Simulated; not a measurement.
# CH5FOSi2: single point in a Gaussian basis in Python

A script is to give a single point in a Gaussian basis; the system is CH5FOSi2. SMILES: F[SiH]1OC[SiH2]1.

Computed with the Python package of the program. Level of theory: r2SCAN/cc-pVDZ.

## (1) The system

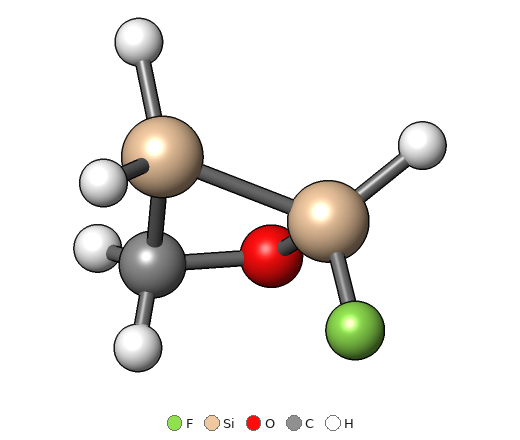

The starting structure, viewed from a chosen angle; fluorine green, silicon light orange, oxygen red, carbon grey, hydrogen white.

No structure file is read: the coordinates are typed or built in the script.

## (2) Script

File run_energy.py:

```python
'''Single point of CH5FOSi2 in a Gaussian basis.'''

import dft
from ase import Atoms

params = {
    'basis': 'cc-pVDZ',
    'functional': 'r2SCAN',
}

atoms = Atoms(['F', 'Si', 'O', 'C', 'Si', 'H', 'H', 'H', 'H', 'H'], positions=[
    (-2.3422, -0.4255, -0.1381),
    (-1.1634, 0.1121, 0.738),
    (-0.0823, -1.1299, 0.8676),
    (0.767, -0.8991, -0.3692),
    (0.5231, 0.9912, -0.3889),
    (-1.5639, 0.6736, 2.0604),
    (1.7572, -1.2458, -0.2687),
    (0.2753, -1.4055, -1.23),
    (1.601, 1.7067, 0.4435),
    (0.3113, 1.5709, -1.7116),
])
ch5fosi2 = dft.Crystal.molecule_from_ase(atoms)

setup = ch5fosi2.calculation()
setup = setup.basis(gaussian=params['basis']).functional(params['functional'])
trace = []
res = setup.session().plan().execute(on_event=trace.append)
summary = res.report
for event in trace:
    if event['event'] == 'mean_field_evaluation' and event['data']['evaluation'] <= 25:
        print('pass {evaluation:3d}  E = {energy_ev:.6f} eV  gradient {gradient_ev:.1e}'.format(**event['data']))

for key in ('converged', 'free_energy_ev', 'reference_energy_ev', 'n_frozen', 'n_occupied', 'n_virtual'):
    print(f'{key:22s} {summary[key]}')
```

## (3) Running it

Launch:

```
> python run_energy.py
```

Log:

```text
pass   1  E = -21628.735137 eV  gradient 5.3e+01
pass   2  E = -21609.853431 eV  gradient 1.1e+02
pass   3  E = -21633.486680 eV  gradient 2.0e+01
pass   4  E = -21634.190812 eV  gradient 8.0e+00
pass   5  E = -21634.304538 eV  gradient 1.7e+00
pass   6  E = -21634.312421 eV  gradient 3.9e-01
pass   7  E = -21634.312841 eV  gradient 1.3e-01
pass   8  E = -21634.312993 eV  gradient 1.4e-01
pass   9  E = -21634.313029 eV  gradient 4.5e-02
pass  10  E = -21634.271871 eV  gradient 1.0e-01
pass  11  E = -21634.271893 eV  gradient 2.4e-02
pass  12  E = -21634.271894 eV  gradient 8.4e-03
pass  13  E = -21634.271894 eV  gradient 1.1e-03
pass  14  E = -21634.271894 eV  gradient 2.3e-04
pass  15  E = -21634.271894 eV  gradient 2.5e-04
pass  16  E = -21634.271894 eV  gradient 6.6e-05
pass  17  E = -21634.271894 eV  gradient 6.6e-05
converged              True
free_energy_ev         -21634.2719049106
reference_energy_ev    -21634.2719049106
n_frozen               0
n_occupied             [28, 28]
n_virtual              [75, 75]
```

Wall time 3.4 s (1 thread of Intel Xeon 6975P-C (Granite Rapids), shared host); peak memory 0.24 GiB.

Lines on the test bed's own set-up are left out of the output.

## (4) The run's own record

From the engine's report, whether the script printed it or not:

```
             item         value
SCF cycles in all            17
         orbitals           103
total energy (eV)  -21634.27190
```

## (5) Again, from the shell

Run from a file, the same calculation prints its log.

File input.yaml:

```yaml
crystal:
  periodic: [false, false, false]
  atoms:
    - { symbol: F, position_ang: [-2.3422, -0.4255, -0.1381] }
    - { symbol: Si, position_ang: [-1.1634, 0.1121, 0.738] }
    - { symbol: O, position_ang: [-0.0823, -1.1299, 0.8676] }
    - { symbol: C, position_ang: [0.767, -0.8991, -0.3692] }
    - { symbol: Si, position_ang: [0.5231, 0.9912, -0.3889] }
    - { symbol: H, position_ang: [-1.5639, 0.6736, 2.0604] }
    - { symbol: H, position_ang: [1.7572, -1.2458, -0.2687] }
    - { symbol: H, position_ang: [0.2753, -1.4055, -1.23] }
    - { symbol: H, position_ang: [1.601, 1.7067, 0.4435] }
    - { symbol: H, position_ang: [0.3113, 1.5709, -1.7116] }
basis:
  gaussian: { orbitals: cc-pVDZ }
hamiltonian:
  xc: r2scan
```

Launch:

```
> dft run input.yaml --threads 1 --pin off --max-ram 4096MiB --backend cpu --events-out ev --progress --plain --runs-dir out
```

Log:

```text
Warning: RAYON_NUM_THREADS=1 ignored (pool sized by the plan → 1); use --threads N
Engine: dft, x86_64-unknown-linux-gnu
Functional definition: r2SCAN
  parameter k0 = 0.174
  parameter k1 = 0.065
  parameter a1 = 4.9479
  exchange = r2scan_x(k0 = k0, k1 = k1, a1 = a1)
  correlation = r2scan_c
1217 factors; their error is unknown
mean field evaluation 1: about -21628.7351 eV, gradient 5.3e1 eV
mean field evaluation 2: about -21609.8534 eV, gradient 1.1e2 eV
mean field evaluation 4: about -21634.1908 eV, gradient 8.0e0 eV
mean field evaluation 8: about -21634.3130 eV, gradient 1.4e-1 eV
mean field evaluation 16: about -21634.2719 eV, gradient 6.6e-5 eV
mean field -21634.27189419 eV, -795.0448278753 hartree, gradient 6.6e-5 eV, S^2 0.000000; 0 other end points of the search recorded, 0 dependent functions left out
reference -21634.27190491 eV, -795.0448282693 hartree; 28, 28 occupied and 75, 75 virtual orbitals, 1217 factors
Total energy: -21634.27190491 eV, -795.0448282693 hartree
```

Run time: 3.1 s. Hardware: 1 thread of Intel Xeon 6975P-C (Granite Rapids), shared host; peak memory 0.17 GiB.

Script and command line differ by 0.000 meV in the energy.

## (6) Outcome

```
    quantity           value
total energy  -21634.2719 eV
```

In words: The run converged in 17 cycles with 103 orbitals. The geometry is a force-field or estimated start, not a minimum of this method, and the basis set is short of its limit. Early passes use coarser integrals and grids, so their energies can't be compared with the last.
